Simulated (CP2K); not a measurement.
# C2H7NSi (SMILES C=N[SiH2]C) at PM3

Aim: the vertical ionisation energy of C2H7NSi at PM3, from 2 runs. 

The calculation is run with CP2K 2026.2.

3 further runs of the same task are left out: 1 that didn't finish, 2 set aside as unsound or not needed. Runs told in other sessions of the task aren't counted.

## 1. Starting point

The species is C2H7NSi (11 atoms), meant as a singlet with charge 0. As SMILES, `C=N[SiH2]C`. Geometry: relaxed at PBE0-D4/def2-TZVP. This is one conformer, not always the lowest.

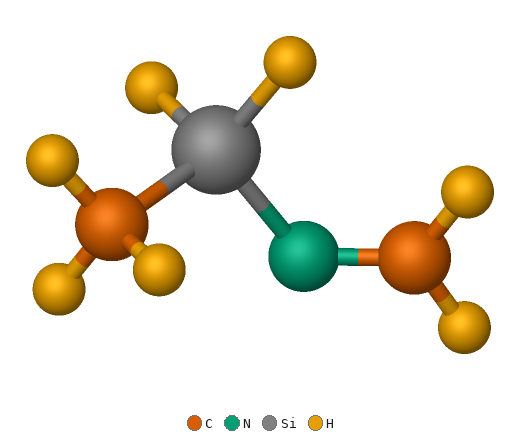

Viewed from a chosen angle; carbon orange, nitrogen teal, silicon grey, hydrogen amber.

## 2. A single-point energy at PM3

The input, run.inp:

```
&global
  project_name run
  run_type ENERGY
  print_level MEDIUM
&end

&force_eval
  method QS
  &dft
    # Quickstep
    &qs
      method PM3
      eps_default 1.0E-10
      &se
        &coulomb
          cutoff [angstrom] 50
          rc_range [angstrom] 0
        &end
        &exchange
          cutoff [angstrom] 50
          rc_range [angstrom] 0
        &end
      &end
    &end
    &poisson
      periodic NONE
      poisson_solver ANALYTIC
    &end
    # self-consistent field
    &scf
      scf_guess ATOMIC
      eps_scf 1.0E-07
      max_scf 40
      &ot
        minimizer DIIS
        preconditioner FULL_ALL
      &end
      &outer_scf
        eps_scf 1.0E-07
        max_scf 5
      &end
    &end
    # extra output
    &print
      &moments
        periodic F
        reference COM
        max_moment 1
      &end
      &mo_cubes
        nlumo 3
        nhomo -1
        write_cube F
      &end
      &hirshfeld OFF
      &end
    &end
  &end
  # atoms, cell and kinds
  &subsys
    # box in angstrom
    &cell
      abc 15.6 17.3 15.5
      periodic NONE
    &end
    &coord
      C     -0.763200     2.027200     0.389900
      N     -0.749500     1.001600    -0.336400
      Si    -0.379200    -0.602800     0.247400
      C      1.068600    -1.271000    -0.713200
      H     -0.997700     3.009000    -0.039500
      H     -0.550300     2.023600     1.471900
      H     -0.075100    -0.581600     1.713400
      H     -1.590400    -1.434700     0.023400
      H      0.849500    -1.270200    -1.783000
      H      1.292800    -2.296000    -0.407900
      H      1.959900    -0.662200    -0.545500
    &end
    &topology
      &center_coordinates
      &end
    &end
  &end
&end
```

Run with:

```sh
$ OMP_NUM_THREADS=1 cp2k.psmp -i run.inp > run.out 2>&1
```

Output:

```text
CP2K| version string:                                       CP2K version 2026.2
[...]
 GLOBAL| Method name                                                        CP2K
[...]
 GLOBAL| Run type                                                         ENERGY
[...]
                             - Atoms:                                         11
[...]
                             - Spherical basis functions:                     23
[...]
 Number of electrons:                                                         24
[...]
     1 OT DIIS     0.15E+00    0.0     0.41192767       -16.1459670718 -1.61E+01
[...]
    12 OT DIIS     0.15E+00    0.0     0.00000003       -21.3064167177 -5.68E-13
  *** SCF run converged in    12 steps ***
  Core-core repulsion energy [eV]:                           1323.41008132274123
  Core Hamiltonian energy [eV]:                              -861.99024609671733
  Two-electron integral energy [eV]:                        -2082.39383827975826
  Electronic energy [eV]:                                   -1903.18716523659646
  Total energy [eV]:                                         -579.77708391385534
  Atomic reference energy [eV]:                               579.61192581010710
  Heat of formation [kcal/mol]:                                -3.80863665307029
[...]
 SE_DIPOLE| Moment [Debye]         -0.58569447       0.05880650      -1.08273936
 SE_DIPOLE| Derivative [a.u.]       0.00000000       0.00000000       0.00000000
 *** WARNING in qs_scf_post_se.F:140 :: Printing of MO cube files not ***
 *** implemented for Semi-Empirical method.                           ***
 ENERGY| Total FORCE_EVAL ( QS ) energy [hartree]            -21.306416717728386
[...]
```

Wall time 1.6 s (1 thread of AMD EPYC 7B13 (Zen 3), shared host); peak memory 0.26 GiB.

## 3. The doublet cation, same level

The input, mol.inp:

```
&GLOBAL
    PROJECT_NAME mol
    RUN_TYPE ENERGY
    PRINT_LEVEL MEDIUM
&END GLOBAL

&FORCE_EVAL
    METHOD QS
    &DFT
        CHARGE 1
        MULTIPLICITY 2
        UNRESTRICTED_KOHN_SHAM T
        &QS
            METHOD PM3
            EPS_DEFAULT 1.0E-10
            &SE
                &COULOMB
                    CUTOFF [angstrom] 50
                    RC_RANGE [angstrom] 0
                &END COULOMB
                &EXCHANGE
                    CUTOFF [angstrom] 50
                    RC_RANGE [angstrom] 0
                &END EXCHANGE
            &END SE
        &END QS
        &POISSON
            PERIODIC NONE
            POISSON_SOLVER ANALYTIC
        &END POISSON
        ! SCF settings
        &SCF
            SCF_GUESS ATOMIC
            EPS_SCF 1.0E-07
            MAX_SCF 40
            &OT ON
                MINIMIZER DIIS
                PRECONDITIONER FULL_ALL
            &END OT
            &OUTER_SCF
                EPS_SCF 1.0E-07
                MAX_SCF 5
            &END OUTER_SCF
        &END SCF
        ! extra output
        &PRINT
            &MOMENTS
                PERIODIC F
                REFERENCE COM
                MAX_MOMENT 1
            &END MOMENTS
            &MO_CUBES
                NLUMO 3
                NHOMO -1
                WRITE_CUBE F
            &END MO_CUBES
            &HIRSHFELD OFF
            &END HIRSHFELD
        &END PRINT
    &END DFT
    &SUBSYS
        &CELL
            ABC [angstrom] 15.6 17.3 15.5
            PERIODIC NONE
        &END CELL
        &COORD
            C     -0.763200     2.027200     0.389900
            N     -0.749500     1.001600    -0.336400
            Si    -0.379200    -0.602800     0.247400
            C      1.068600    -1.271000    -0.713200
            H     -0.997700     3.009000    -0.039500
            H     -0.550300     2.023600     1.471900
            H     -0.075100    -0.581600     1.713400
            H     -1.590400    -1.434700     0.023400
            H      0.849500    -1.270200    -1.783000
            H      1.292800    -2.296000    -0.407900
            H      1.959900    -0.662200    -0.545500
        &END COORD
        &TOPOLOGY
            &CENTER_COORDINATES
            &END CENTER_COORDINATES
        &END TOPOLOGY
    &END SUBSYS
&END FORCE_EVAL
```

Run with:

```sh
$ OMP_NUM_THREADS=1 cp2k.psmp mol.inp > mol.out
```

Output:

```text
CP2K| version string:                                       CP2K version 2026.2
[...]
 GLOBAL| Method name                                                        CP2K
[...]
 GLOBAL| Run type                                                         ENERGY
[...]
                             - Atoms:                                         11
[...]
                             - Spherical basis functions:                     23
[...]
 Number of electrons:                                                         12
[...]
     1 OT DIIS     0.15E+00    0.0     0.20958194       -15.7930483965 -1.58E+01
[...]
    19 OT DIIS     0.15E+00    0.0     0.00000005       -20.9942785380 -6.90E-12
  *** SCF run converged in    19 steps ***
  Core-core repulsion energy [eV]:                           1323.41008132274123
  Core Hamiltonian energy [eV]:                              -833.54712062005046
  Two-electron integral energy [eV]:                        -2122.29266558349582
  Electronic energy [eV]:                                   -1894.69345341179837
  Total energy [eV]:                                         -571.28337208905737
  Atomic reference energy [eV]:                               579.61192581010710
  Heat of formation [kcal/mol]:                               192.06102667176813
[...]
 SE_DIPOLE| Moment [Debye]          1.27171250      -4.10189168      -1.09106545
 SE_DIPOLE| Derivative [a.u.]       0.00000000       0.00000000       0.00000000
 *** WARNING in qs_scf_post_se.F:140 :: Printing of MO cube files not ***
 *** implemented for Semi-Empirical method.                           ***
 ENERGY| Total FORCE_EVAL ( QS ) energy [hartree]            -20.994278538002860
[...]
```

Wall time 2.2 s (1 thread of AMD EPYC 7B13 (Zen 3), shared host); peak memory 0.26 GiB.

## 4. Summary of results

At PM3:

| quantity | value |
| --- | --- |
| singlet C2H7NSi: total energy | -21.30642 Eh |
| singlet C2H7NSi: dipole moment | 1.23 D |
| singlet C2H7NSi: heat of formation | -3.8 kcal/mol |
| doublet cation: total energy | -20.99428 Eh |
| doublet cation: heat of formation | 192.1 kcal/mol |
| vertical ionisation energy (to the doublet cation) | 8.494 eV |

The vertical ionisation energy comes to 8.49 eV (820 kJ/mol).
